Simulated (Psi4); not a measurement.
## CH₃ClSi: geometry relaxation (part 1 of 2)

CH₃ClSi, multiplicity 3, computed with PBE0/pcseg-1, UKS (Psi4 1.11).

The geometry comes from this level: GFN2-xTB (4 decimals).

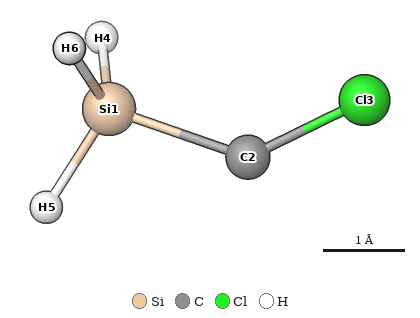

The structure as given in the input (ball-and-stick view, seen at a tilt; atoms are numbered from 1 in the order of the input). Bond lengths as drawn: C–Cl 1.63 Å, C–Si 1.84 Å and H–Si 1.46 to 1.47 Å.

Input file (ch3clsi_ase.py)
```python
import numpy as np
from ase.calculators.psi4 import Psi4
from ase.io import read
from ase.optimize import FIRE

atoms = read('ch3clsi.sdf')
calc = Psi4(atoms=atoms, method='pbe0', basis='pcseg-1', memory='1600MB', num_threads=1, charge=0, multiplicity=3, label='ch3clsi', reference='uks')
atoms.calc = calc

opt = FIRE(atoms)
done = opt.run(fmax=0.02, steps=40)
print('converged:', done)
for s, p in zip(atoms.symbols, atoms.positions):
    print(f'{s:2s} {p[0]:12.6f} {p[1]:12.6f} {p[2]:12.6f}')
```

File ch3clsi.sdf
```

     RDKit          3D

  6  5  0  0  0  0  0  0  0  0999 V2000
   -0.1100    0.5397   -0.2280 Si  0  0  0  0  0  4  0  0  0  0  0  0
   -0.3397   -1.1370    0.4927 C   0  0  0  0  0  2  0  0  0  0  0  0
    0.6549   -2.3373    0.9829 Cl  0  0  0  0  0  0  0  0  0  0  0  0
    0.5979    0.4804   -1.5151 H   0  0  0  0  0  0  0  0  0  0  0  0
   -1.4670    1.0448   -0.4024 H   0  0  0  0  0  0  0  0  0  0  0  0
    0.6639    1.4095    0.6698 H   0  0  0  0  0  0  0  0  0  0  0  0
  2  1  1  0
  3  2  1  0
  4  1  1  0
  5  1  1  0
  6  1  1  0
M  RAD  1   2   3
M  END
$$$$
```

Launched with:
```bash
python ch3clsi_ase.py
```

Output
```
gradient() will perform analytic gradient computation.

   => Loading Basis Set <=

    Name: PCSEG-1
    Role: ORBITAL
    Keyword: BASIS

         ---------------------------------------------------------
                                   SCF
                              UKS Reference
                        1 Threads,   1525 MiB Core
         ---------------------------------------------------------

  ==> Geometry <==

    Molecular point group: c1
    Full point group: C1

    Geometry (in Angstrom), charge = 0, multiplicity = 3:

       Center              X                  Y                   Z               Mass
    ------------   -----------------  -----------------  -----------------  -----------------
         SI          -0.323933004471     1.554666701024    -0.656183107406    27.976926534650
         C           -0.519124924206    -0.127351279441     0.066078604600    12.000000000000
         CL           0.461812824937    -1.373381972230     0.575681130306    34.968852682000
         H            0.389353837790     1.481499825471    -1.967289000050     1.007825032230
         H           -1.696188092600     2.098194222408    -0.846446518424     1.007825032230
         H            0.456571901959     2.432273250131     0.267792302700     1.007825032230

  Running in c1 symmetry.

  Rotational constants: A =      1.69980  B =      0.09126  C =      0.08934 [cm^-1]
  Rotational constants: A =  50958.82794  B =   2736.02020  C =   2678.49352 [MHz]
  Nuclear repulsion =  120.866321480613252

  Charge       = 0
  Multiplicity = 3
  Electrons    = 40
  Nalpha       = 21
  Nbeta        = 19

  ==> Algorithm <==

  SCF Algorithm Type is DF.
  DIIS enabled.
  MOM disabled.
  Fractional occupation disabled.
  Guess Type is SAD.
  Energy threshold   = 1.00e-08
  Density threshold  = 1.00e-08
  Integral threshold = 1.00e-12

  ==> Primary Basis <==

  Basis Set: PCSEG-1
    Blend: PCSEG-1
    Number of shells: 31
    Number of basis functions: 65
    Number of Cartesian functions: 68
    Spherical Harmonics?: true
    Max angular momentum: 2

  ==> DFT Potential <==

   => LibXC <=

    Version 7.1.2

   => Composite Functional: PBE0 <=

    PBE0 Hyb-GGA Exchange-Correlation Functional

    Deriv               =              1
    GGA                 =           TRUE
    Meta                =          FALSE

    Exchange Hybrid     =           TRUE
    MP2 Hybrid          =          FALSE

   => Exchange Functionals <=

    0.7500   Perdew, Burke & Ernzerhof

   => Exact (HF) Exchange <=

    0.2500               HF

   => Correlation Functionals <=

    1.0000   Perdew, Burke & Ernzerhof

   => LibXC Density Thresholds  <==

    XC_HYB_GGA_XC_PBEH:  1.00E-15

   => Molecular Quadrature <=

    Radial Scheme          =       TREUTLER
    Pruning Scheme         =           NONE
    Nuclear Scheme         =       TREUTLER

    Blocking Scheme        =         OCTREE
    BS radius alpha        =              1
    Pruning alpha          =              1
    Radial Points          =             75
    Spherical Points       =            302
    Total Points           =         130346
    Total Blocks           =           1035
    Max Points             =            256
    Max Functions          =             64
    Weights Tolerance      =       1.00E-15

   => Loading Basis Set <=

    Name: (PCSEG-1 AUX)
    Role: JKFIT
    Keyword: DF_BASIS_SCF

  ==> Integral Setup <==

  DFHelper Memory: AOs need 0.014 GiB; user supplied 0.917 GiB.
  SCF_SUBTYPE=INCORE selected. In-core MEM_DF algorithm will be used.
  Using in-core AOs.

  ==> MemDFJK: Density-Fitted J/K Matrices <==

    J tasked:                   Yes
    K tasked:                   Yes
    wK tasked:                   No
    Memory [MiB]:               938
    Algorithm:                 Core
    Schwarz Cutoff:           1E-12
    Mask sparsity (%):       3.2189
    Fitting Condition:        1E-10

   => Auxiliary Basis Set <=

  Basis Set: (PCSEG-1 AUX)
    Blend: DEF2-UNIVERSAL-JKFIT
    Number of shells: 119
    Number of basis functions: 385
    Number of Cartesian functions: 459
    Spherical Harmonics?: true
    Max angular momentum: 4

  Cached 100.0% of DFT collocation blocks in 0.201 [GiB].

  Minimum eigenvalue in the overlap matrix is 9.0775484188E-03.
  Reciprocal condition number of the overlap matrix is 2.0740788660E-03.
    Using symmetric orthogonalization.

  ==> Pre-Iterations <==

  SCF Guess: Superposition of Atomic Densities via on-the-fly atomic UHF (no occupation information).

   -------------------------
    Irrep   Nso     Nmo
   -------------------------
     A         65      65
   -------------------------
    Total      65      65
   -------------------------

  ==> Iterations <==

                           Total Energy        Delta E     RMS |[F,P]|

   @DF-UKS iter SAD:  -788.78817020582323   -7.88788e+02   0.00000e+00
   @DF-UKS iter   1:  -788.93551209659563   -1.47342e-01   7.69580e-03 ADIIS/DIIS
   @DF-UKS iter   2:  -788.81739596737839    1.18116e-01   1.02767e-02 ADIIS/DIIS
   @DF-UKS iter   3:  -789.10541682159430   -2.88021e-01   7.19095e-04 ADIIS/DIIS
   @DF-UKS iter   4:  -789.10749552696973   -2.07871e-03   4.40242e-04 ADIIS/DIIS
   @DF-UKS iter   5:  -789.10808973121095   -5.94204e-04   1.20231e-04 ADIIS/DIIS
   @DF-UKS iter   6:  -789.10815297522447   -6.32440e-05   3.80397e-05 DIIS
   @DF-UKS iter   7:  -789.10816000027955   -7.02506e-06   1.06682e-05 DIIS
   @DF-UKS iter   8:  -789.10816043732120   -4.37042e-07   2.62264e-06 DIIS
   @DF-UKS iter   9:  -789.10816046529612   -2.79749e-08   8.04967e-07 DIIS
   @DF-UKS iter  10:  -789.10816046769787   -2.40175e-09   1.62537e-07 DIIS
   @DF-UKS iter  11:  -789.10816046783316   -1.35287e-10   4.58817e-08 DIIS
   @DF-UKS iter  12:  -789.10816046784248   -9.32232e-12   1.08003e-08 DIIS
   @DF-UKS iter  13:  -789.10816046784328   -7.95808e-13   3.63650e-09 DIIS
  Energy and wave function converged.

  ==> Post-Iterations <==

   Electrons on quadrature grid:
      Nalpha   =   20.9999997992 ; deviation = -2.008e-07
      Nbeta    =   18.9999982518 ; deviation = -1.748e-06
      Ntotal   =   39.9999980510 ; deviation = -1.949e-06

   @Spin Contamination Metric:   8.709993108E-03
   @S^2 Expected:                2.000000000E+00
   @S^2 Observed:                2.008709993E+00
   @S   Expected:                1.000000000E+00
   @S   Observed:                1.000000000E+00

    Orbital Energies [Eh]
    ---------------------

    Alpha Occupied:

       1A   -101.724187     2A    -66.253123     3A    -10.302961
       4A     -9.561442     5A     -7.301488     6A     -7.294296
       7A     -7.294204     8A     -5.349546     9A     -3.688173
      10A     -3.686402    11A     -3.686273    12A     -0.932186
      13A     -0.674858    14A     -0.552493    15A     -0.437059
      16A     -0.425191    17A     -0.424949    18A     -0.373923
      19A     -0.370778    20A     -0.263595    21A     -0.242288

    Alpha Virtual:

      22A      0.006325    23A      0.033761    24A      0.062404
      25A      0.066510    26A      0.093574    27A      0.169842
      28A      0.172964    29A      0.227422    30A      0.269010
      31A      0.350131    32A      0.374678    33A      0.377073
      34A      0.397193    35A      0.451346    36A      0.459564
      37A      0.471754    38A      0.487716    39A      0.507185
      40A      0.582452    41A      0.607289    42A      0.695907
      43A      0.695946    44A      0.702102    45A      0.749095
      46A      0.822368    47A      0.908658    48A      0.920379
      49A      0.944403    50A      0.949325    51A      1.073512
      52A      1.655278    53A      1.677443    54A      1.763771
      55A      1.771484    56A      1.854070    57A      1.925587
      58A      1.976254    59A      1.986635    60A      2.029230
      61A      2.057330    62A      2.213854    63A      2.348932
      64A      2.553846    65A      2.561985

    Beta Occupied:

       1A   -101.722255     2A    -66.253150     3A    -10.272934
       4A     -9.559674     5A     -7.300794     6A     -7.290538
       7A     -7.290369     8A     -5.349502     9A     -3.687886
      10A     -3.686478    11A     -3.686449    12A     -0.911898
      13A     -0.624092    14A     -0.532796    15A     -0.412920
      16A     -0.389741    17A     -0.388832    18A     -0.363650
      19A     -0.362648

    Beta Virtual:

      20A     -0.088919    21A     -0.075811    22A      0.022105
      23A      0.046015    24A      0.079092    25A      0.079565
      26A      0.102843    27A      0.174357    28A      0.176657
      29A      0.236716    30A      0.283927    31A      0.362636
      32A      0.384188    33A      0.384685    34A      0.409233
      35A      0.469050    36A      0.486541    37A      0.508614
      38A      0.529706    39A      0.530379    40A      0.611932
      41A      0.614361    42A      0.710264    43A      0.713928
      44A      0.725077    45A      0.770003    46A      0.838558
      47A      0.937144    48A      0.949130    49A      0.950751
      50A      0.960226    51A      1.094047    52A      1.761011
      53A      1.777154    54A      1.783670    55A      1.826734
      56A      1.879036    57A      1.957104    58A      1.982914
      59A      2.007361    60A      2.037469    61A      2.096334
      62A      2.250204    63A      2.372724    64A      2.561210
      65A      2.565324

    Final Occupation by Irrep:
              A
    DOCC [    19 ]
    SOCC [     2 ]
    NA   [    21 ]
    NB   [    19 ]

  @DF-UKS Final Energy:  -789.10816046784328

   => Energetics <=

    Nuclear Repulsion Energy =            120.8663214806132515
    One-Electron Energy =               -1329.4266911679364966
    Two-Electron Energy =                 461.2447305882022874
    DFT Exchange-Correlation Energy =     -41.7925213687225536
    Empirical Dispersion Energy =           0.0000000000000000
    VV10 Nonlocal Energy =                  0.0000000000000000
    Total Energy =                       -789.1081604678433905

  UHF NO Occupations:
  HONO-2 :   19  A 1.9976753
  HONO-1 :   20  A 1.0000000
  HONO-0 :   21  A 1.0000000
  LUNO+0 :   22  A 0.0023247
  LUNO+1 :   23  A 0.0007518
  LUNO+2 :   24  A 0.0007302
  LUNO+3 :   25  A 0.0003585

Computation Completed

Properties will be evaluated at   0.000000,   0.000000,   0.000000 [a0]

Properties computed using the SCF density matrix

 Multipole Moments:

 ------------------------------------------------------------------------------------
     Multipole            Electronic (a.u.)      Nuclear  (a.u.)        Total (a.u.)
 ------------------------------------------------------------------------------------

 L = 1.  Multiply by 2.5417464519 to convert [e a0] to [Debye]
 Dipole X            :          1.3670860           -1.2269159            0.1401701
 Dipole Y            :         -6.6541356            6.9271689            0.2730333
 Dipole Z            :          2.8083235           -2.9280473           -0.1197237
 Magnitude           :                                                    0.3294368

 ------------------------------------------------------------------------------------

	total time  =          4 seconds =       0.07 minutes

         ------------------------------------------------------------
                                   SCF GRAD
         ------------------------------------------------------------

  ==> Geometry <==

    Molecular point group: c1
    Full point group: C1

    Geometry (in Angstrom), charge = 0, multiplicity = 3:

       Center              X                  Y                   Z               Mass
    ------------   -----------------  -----------------  -----------------  -----------------
         SI          -0.323933004471     1.554666701024    -0.656183107406    27.976926534650
         C           -0.519124924206    -0.127351279441     0.066078604600    12.000000000000
         CL           0.461812824937    -1.373381972230     0.575681130306    34.968852682000
         H            0.389353837790     1.481499825471    -1.967289000050     1.007825032230
         H           -1.696188092600     2.098194222408    -0.846446518424     1.007825032230
         H            0.456571901959     2.432273250131     0.267792302700     1.007825032230

  Nuclear repulsion =  120.866321480613252

  ==> Basis Set <==

  Basis Set: PCSEG-1
    Blend: PCSEG-1
    Number of shells: 31
    Number of basis functions: 65
    Number of Cartesian functions: 68
    Spherical Harmonics?: true
    Max angular momentum: 2

  ==> DFJKGrad: Density-Fitted SCF Gradients <==

    Gradient:                    1
    J tasked:                  Yes
    K tasked:                  Yes
    wK tasked:                  No
    Integrals threads:           1
    Memory [MiB]:             1144
    Schwarz Cutoff:          1E-12
    Fitting Condition:       1E-10

   => Auxiliary Basis Set <=

  Basis Set: (PCSEG-1 AUX)
    Blend: DEF2-UNIVERSAL-JKFIT
    Number of shells: 119
    Number of basis functions: 385
    Number of Cartesian functions: 459
    Spherical Harmonics?: true
    Max angular momentum: 4

  ==> DFT Potential <==

   => LibXC <=

    Version 7.1.2

   => Composite Functional: PBE0 <=

    PBE0 Hyb-GGA Exchange-Correlation Functional

    Deriv               =              1
    GGA                 =           TRUE
    Meta                =          FALSE

    Exchange Hybrid     =           TRUE
    MP2 Hybrid          =          FALSE

   => Exchange Functionals <=

    0.7500   Perdew, Burke & Ernzerhof

   => Exact (HF) Exchange <=

    0.2500               HF

   => Correlation Functionals <=

    1.0000   Perdew, Burke & Ernzerhof

   => LibXC Density Thresholds  <==

    XC_HYB_GGA_XC_PBEH:  1.00E-15

   => Molecular Quadrature <=

    Radial Scheme          =       TREUTLER
    Pruning Scheme         =           NONE
    Nuclear Scheme         =       TREUTLER

    Blocking Scheme        =         OCTREE
    BS radius alpha        =              1
    Pruning alpha          =              1
    Radial Points          =             75
    Spherical Points       =            302
    Total Points           =         130346
    Total Blocks           =           1035
    Max Points             =            256
    Max Functions          =             64
    Weights Tolerance      =       1.00E-15

  -Total Gradient:
     Atom            X                  Y                   Z
    ------   -----------------  -----------------  -----------------
       1       -0.000137875804     0.000099939881    -0.000042379182
       2        0.000177470981    -0.000055756366     0.000014041049
       3       -0.000090492032     0.000246988214    -0.000093473055
       4        0.000106918188    -0.000085830540     0.000212936042
       5       -0.000167854222     0.000011715010     0.000002392179
       6        0.000099460453    -0.000232184463    -0.000086930700

	total time  =          1 seconds =       0.02 minutes
```

Cost: the Psi4 run behind this (6 atoms in its input) needed 3 min (wall time) on one thread of Intel Xeon 6975P-C (Granite Rapids). The host was shared with other jobs, which can slow a run.
